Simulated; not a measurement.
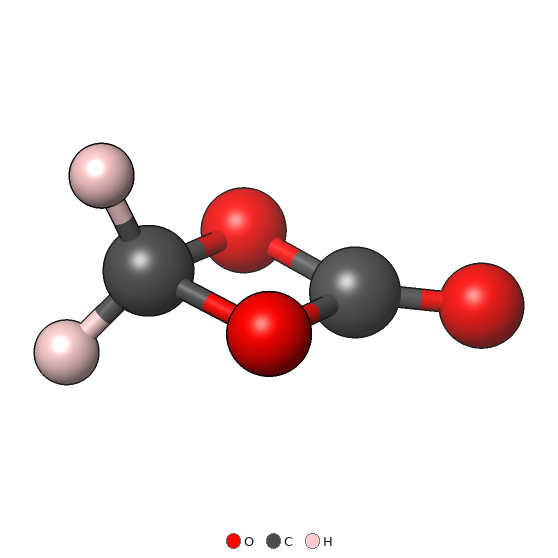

The picture shows the input geometry.

Input:

```yaml
crystal:
  periodic: [false, false, false]
  atoms:
    - {symbol: O, position_ang: [-0.369484, -2.231917, 0.159788]}
    - {symbol: C, position_ang: [-0.173167, -1.078611, 0.073403]}
    - {symbol: O, position_ang: [0.917684, -0.310412, 0.364156]}
    - {symbol: C, position_ang: [0.147767, 0.807083, -0.067696]}
    - {symbol: O, position_ang: [-0.957425, -0.044859, -0.351949]}
    - {symbol: H, position_ang: [-0.060327, 1.511543, 0.738435]}
    - {symbol: H, position_ang: [0.556151, 1.279273, -0.961937]}
basis:
  gaussian: {orbitals: "6-31G*"}
hamiltonian: {xc: {name: revPBE}, dispersion: d4}
md: {timestep: 1 fs, n_steps: 30, ensemble: nve, temperature: 500, initial_velocities: maxwell_boltzmann, seed: 106}
```

Command:

```sh
dft run in.yaml --threads 2 --pin off --events-out ev --progress --plain --max-ram 4352MiB
```

What the program printed (its end):

```
mean field -8244.50521157 eV, -302.9799781987 hartree, gradient 1.4e-5 eV, S^2 0.000000; 1 other end points of the search recorded, 0 dependent functions left out
the calculation of the forces begins
reference -8244.50522875 eV, -302.9799788303 hartree; 19, 19 occupied and 60, 60 virtual orbitals, 819 factors
md step    30: t =    30.00 fs  T =   283.1 K  F+E_penalty+E_count = -8244.92738885 eV  E_kin = 0.182994 eV  conserved = -8244.74439503 eV  (28 SCF iters, 3 dispersion substeps)
Total energy: -8244.92740604 eV, -302.9954935593 hartree
Atom 0 at    -0.362756    -2.251134     0.119805 Å, force    -0.382345    -1.489768     0.721285 eV/Å
Atom 1 at    -0.192753    -1.081064     0.159749 Å, force     0.288965     0.870941    -1.769753 eV/Å
Atom 2 at     0.909313    -0.307110     0.358542 Å, force     2.068512     0.094758     1.347657 eV/Å
Atom 3 at     0.147045     0.825978    -0.091813 Å, force     0.402040    -1.037303    -0.329339 eV/Å
Atom 4 at    -0.941498    -0.036801    -0.348211 Å, force    -2.442454     0.119206    -0.355019 eV/Å
Atom 5 at    -0.067550     1.501344     0.715460 Å, force     0.018345     0.941985     0.452804 eV/Å
Atom 6 at     0.578644     1.218243    -1.016076 Å, force     0.046937     0.500180    -0.067634 eV/Å
Dipole moment:     0.121316     0.734553    -0.019498 e Å
```

Self-consistency was reached.

Cost: the run behind this (7 atoms in its input) took 26 s of wall time on 2 threads of Intel Xeon at 2.6 GHz. The host was shared with other jobs. The program was a development build.
